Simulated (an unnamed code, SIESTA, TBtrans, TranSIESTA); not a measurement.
## Green-function transport: two Pt(111) faces with their outer planes 4.4 Å apart

A study of how the conductance of two Pt(111) faces with their outer planes 4.4 Å apart changes with the level of theory. The current runs along the third cell vector; the first and last atoms are layers of the leads.

Program: SIESTA 5.4.2, TranSIESTA 5.4.2, TBtrans 5.4.2 and the unnamed code. Level of theory: PBE, numerical atomic orbitals (DZP), PseudoDojo norm-conserving files converted to PSML; other levels are named step by step, in the first sound run; inputs show where later runs differ. Results are calculated unless marked as measured.

## 1. The structure

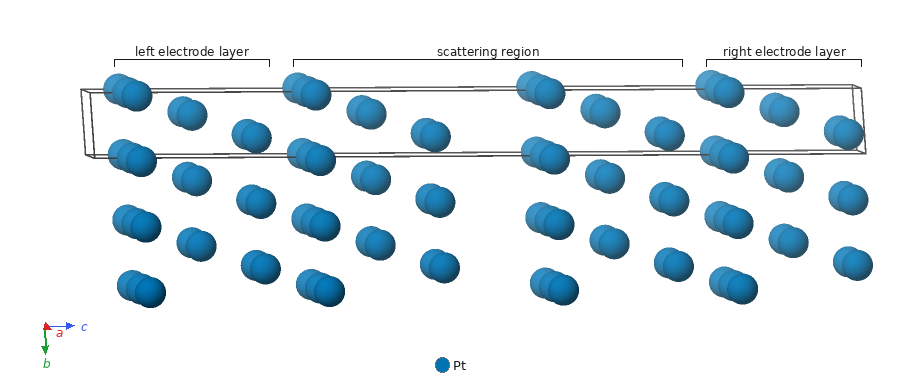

The starting structure, seen from the side, with the c axis across the page (platinum blue). 2×3×1 cells are drawn. Some periodic images of atoms are drawn too.

The cell holds 12 atoms: 12 Pt. Its edges and angles: a = 2.807 Å, b = 2.807 Å, c = 29.613 Å, α = 90.0°, β = 90.0°, γ = 60.0°. Regions: left electrode layer, 3 atoms (3 Pt); scattering region, 6 atoms (6 Pt); right electrode layer, 3 atoms (3 Pt). The structure's axis is c.

Structure file:

```xyz
12
Lattice="2.8072 0.0000 0.0000 1.4036 2.4311 0.0000 0.0000 0.0000 29.6129" Properties=species:S:1:pos:R:3 pbc="T T T"
Pt    0.0000    0.0000    1.1460
Pt    1.4036    0.8104    3.4381
Pt    2.8072    1.6207    5.7302
Pt    0.0000    0.0000    8.0223
Pt    1.4036    0.8104   10.3144
Pt    2.8072    1.6207   12.6064
Pt    0.0000    0.0000   17.0064
Pt    1.4036    0.8104   19.2985
Pt    2.8072    1.6207   21.5906
Pt    0.0000    0.0000   23.8827
Pt    1.4036    0.8104   26.1748
Pt    2.8072    1.6207   28.4668
```

## 2. The electrode

First the electrode alone: a periodic run of one principal layer, saved for the self-energies. Its Fermi level is the reference for all that follows.

ELEC.fdf reads:

```
SystemLabel ELEC
NumberOfAtoms 3
NumberOfSpecies 1
%block ChemicalSpeciesLabel
  1 78 Pt
%endblock ChemicalSpeciesLabel
LatticeConstant 1.0 Ang
%block LatticeVectors
  2.807214 0.000000 0.000000
  1.403607 2.431119 0.000000
  0.000000 0.000000 6.876242
%endblock LatticeVectors
AtomicCoordinatesFormat Ang
%block AtomicCoordinatesAndAtomicSpecies
  0.000000 0.000000 1.146040 1
  1.403607 0.810373 3.438121 1
  2.807214 1.620746 5.730201 1
%endblock AtomicCoordinatesAndAtomicSpecies
XC.Functional GGA
XC.Authors PBE
PAO.BasisSize DZP
PAO.EnergyShift 0.01 Ry
PAO.SplitNorm 0.15
Mesh.Cutoff 300 Ry
ElectronicTemperature 300 K
Spin non-polarized
MaxSCFIterations 200
SCF.MustConverge true
SCF.DM.Tolerance 0.0001
SCF.H.Tolerance 0.001 eV
SCF.Mixer.Method Pulay
SCF.Mixer.Weight 0.05
SCF.Mixer.History 10
WriteMullikenPop 1
%block kgrid.MonkhorstPack
  10 0 0 0.0
  0 10 0 0.0
  0 0 14 0.0
%endblock kgrid.MonkhorstPack
Diag.ParallelOverK true
TS.HS.Save true
TS.DE.Save true
```

Started as:

```console
$ OMP_NUM_THREADS=1 mpirun -n 4 siesta ELEC.fdf > dzp.lead.out
```

The log of the run:

```text
[set-up: chosen lines alone; mixer, timer, moment and ruler lines and repeats of a warning are left out throughout]
                           *  WELCOME TO SIESTA  *
reinit: Reading from file ELEC.fdf
reinit: System Label: ELEC
Semicore shell(s) with  8 electrons included in the valence for Pt
%block PAO.Basis                 # Define Basis set
# WARNING: This information might be incomplete!
Pt                    5                    # Species label, number of l-shells
 n=5   0   1                         # n, l, Nzeta
   2.496
   1.000
 n=6   0   2                         # n, l, Nzeta
   6.393      4.658
   1.000      1.000
 n=5   1   1                         # n, l, Nzeta
   2.949
   1.000
 n=6   1   1                         # n, l, Nzeta
   6.393
   1.000
 n=5   2   2                         # n, l, Nzeta
   4.859      3.270
   1.000      1.000
%endblock PAO.Basis
siesta: System type = bulk
initatomlists: Number of atoms, orbitals, and projectors:      3    57    96
redata: Spin configuration                          = none
redata: Mesh Cutoff                                 =   300.0000 Ry
redata: Max. number of SCF Iter                     =      200
Total number of electrons:    54.000000
siesta: k-grid: Number of k-points = 760
Attempting to read DM from file... Failed...
InitMesh: MESH = 30 x 30 x 72 = 64800
InitMesh: Mesh cutoff (required, used) =   300.000   303.015 Ry
[...]
iscf     Eharris(eV)        E_KS(eV)     FreeEng(eV)     dDmax    Ef(eV) dHmax(eV)
   scf:    1   -10639.025993   -10650.736372   -10650.747019  1.023445  0.455549  9.499371
   scf:    2   -10653.330022   -10652.052214   -10652.062899  0.077589  0.201280  8.519301
   scf:    3   -10659.811767   -10657.428027   -10657.440196  0.589295 -2.031822  0.131422
   scf:    4   -10657.430746   -10657.431463   -10657.443515  0.017671 -1.957826  0.176178
   scf:    5   -10657.433207   -10657.432494   -10657.444636  0.011340 -2.027985  0.036030
   scf:    6   -10657.432469   -10657.432482   -10657.444622  0.000688 -2.023915  0.042425
   scf:    7   -10657.432508   -10657.432509   -10657.444699  0.002559 -2.039741  0.004994
   scf:    8   -10657.432510   -10657.432509   -10657.444699  0.000017 -2.039779  0.004961
   scf:    9   -10657.432507   -10657.432509   -10657.444700  0.000347 -2.042224  0.000069
mix: Pulay -- inversion failed, > SVD [rank/size] 4 / 8
   scf:   10   -10657.432509   -10657.432509   -10657.444700  0.000005 -2.042193  0.000004
SCF Convergence by DM+H criterion
max |DM_out - DM_in|         :     0.0000048059
max |H_out - H_in|      (eV) :     0.0000035567
SCF cycle converged after 10 iterations
[...]
siesta: E_KS(eV) =           -10657.4325
[...]
Max    0.000008    constrained
[...]
siesta: Final energy (eV):
siesta:  Band Struct. =   -1751.852910
siesta:       Kinetic =    3038.155146
siesta:       Hartree =    1595.820461
siesta:         Edftu =       0.000000
siesta:       Eso     =       0.000000
siesta:    Ext. field =       0.000000
siesta:         Exch. =   -1821.012935
siesta:         Corr. =    -117.728332
siesta:     Bulk bias =       0.000000
siesta:   Exch.-corr. =   -1938.741267
siesta:  Ion-electron =   -6591.899805
siesta:       Ion-ion =   -6760.767043
siesta:       Ekinion =       0.000000
siesta: D3 dispersion =       0.000000
siesta:         Total =  -10657.432509
siesta:         Fermi =      -2.042193
[...]
WARNING: BASIS_ENTHALPY and BASIS_HARRIS_ENTHALPY files are deprecated. They will be removed in future releases.
[...]
Mulliken Atomic Populations:
Atom #   charge [q] valence [e]  Species
     1     0.000000   18.000000  Pt
     2    -0.000000   18.000000  Pt
     3     0.000000   18.000000  Pt
--------------------
 Total     0.000000
[...]
Job completed
Job completed
```

Wall time 9.5 s (4 MPI ranks of Arm Neoverse V1, shared host); peak memory 0.65 GiB.

Numbers from this step:

| Quantity | Value |
| --- | --- |
| free energy | -10657.4447 eV |
| Fermi energy | -2.042 eV |
| orbitals | 57 |
| largest coupling past the next principal layer | 0 eV |

SIESTA lists orbital radii in bohr. The longest on the lead's atoms, 6.39 bohr, is 3.38 Å, so two such orbitals overlap up to 6.77 Å; the nearest atoms of layers two apart are 9.31 Å apart. The projectors of the pseudopotentials let the Hamiltonian reach a little farther than the overlap.

A principal layer may touch only the next one. The stored Hamiltonian has no element past the next layer.

[end of part 1 of 4]

[Logs are printed without paths, hosts, clocks, repeated set-up lines and the standing remarks that a program may print on its own settings, such as how far it seeks lower states.]

[Hosts, paths, dates, database ids (printed as entryN), source tags and the programs' standing remarks are cut or masked in the printed files.]

[The hand estimate by Mott's formula is printed only where it lies within 25 % of the full integral.]
